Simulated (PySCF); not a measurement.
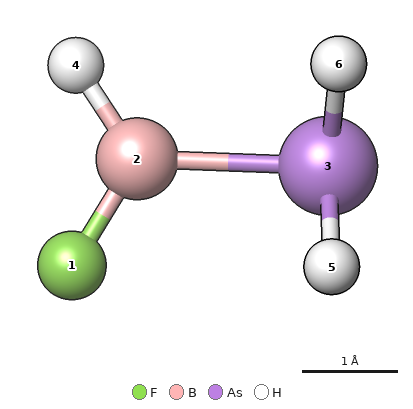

BAsH$_{3}$F, before the relaxation. A ball-and-stick model, seen at a tilt.

The start comes from GFN2-xTB.

Level of theory: PBE0-D3(BJ)/def2-SVP geometry optimisation, gas phase (PySCF).

```xyz
6

F     1.5218    1.0944    0.0839
B     0.8799   -0.0455   -0.0636
As   -1.0282   -0.0250   -0.6992
H     1.5256   -1.0125    0.1273
H    -1.4338    1.0631    0.2471
H    -1.4621   -1.0726    0.2829
```

What does the optimiser find from here?

The largest move after the best rigid fit is that of H5, 0.095 Å. Largest moves by element: H 0.095 Å, F 0.041 Å, As 0.030 Å, B 0.025 Å. Among the contacts that change: B2–H4 1.178 → 1.211 Å, As3–H5 1.498 → 1.520 Å, B2–As3 2.011 → 2.027 Å. Bond angles that change, for instance: H5–As3–H6 90.9° → 95.6°, As3–B2–H4 125.4° → 122.1°, F1–B2–H4 115.2° → 117.7°. After 7 geometry steps the energy has fallen by 0.049 eV. The largest force component goes from 0.83 to 0.017 eV/Å.

The structure at the end:

```xyz
6

F     1.5337    1.1105    0.1199
B     0.8973   -0.0320   -0.0511
As   -1.0321   -0.0357   -0.6713
H     1.5338   -1.0549    0.0765
H    -1.4760    1.1311    0.1955
H    -1.4536   -1.1170    0.3089
```

After the run, drawn alike:

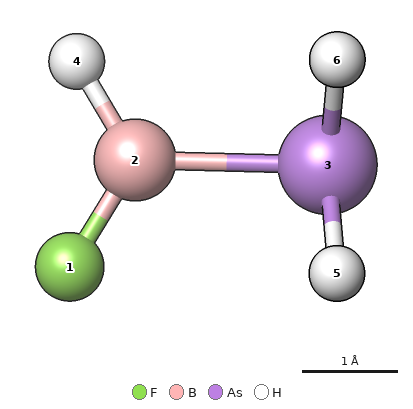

Run time: the PBE0-D3(BJ)/def2-SVP geometry optimisation behind this (6 atoms in its input) took 11 s of wall time on one thread (processor not recorded).
